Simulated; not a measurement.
```xyz
4
charge 0, multiplicity 1
C    -0.1303   -0.0290   -0.0659
Se    1.3928    0.3105    0.7050
H    -0.5658   -1.0251   -0.0593
H    -0.6967    0.7436   -0.5798
```

Work out the structure from the coordinates.

It has 4 atoms: 1 carbon, 2 hydrogen and 1 selenium (CH2Se). As SMILES it reads `C=[Se]`. This geometry has C2v symmetry. All atoms lie on one plane. Coordination: 1 C trigonal planar.

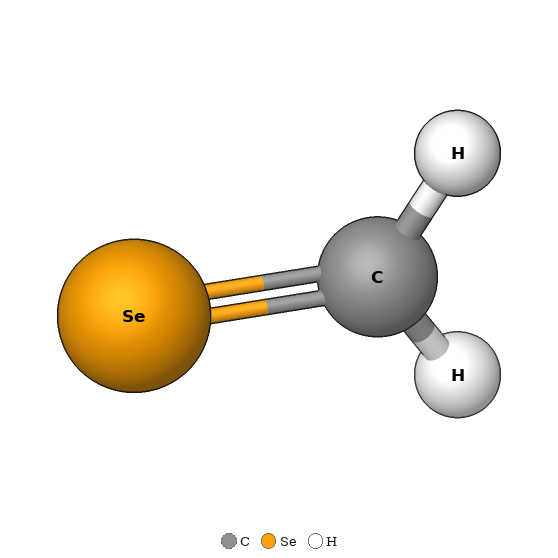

Figure made from data computed with an electronic-structure code.

Cost: the wB97M-V/def2-TZVPP run behind this (4 atoms in its input) needed 3.6 s (wall time) on 2 threads of Arm Neoverse V1. The host was shared, and the program was a development build.
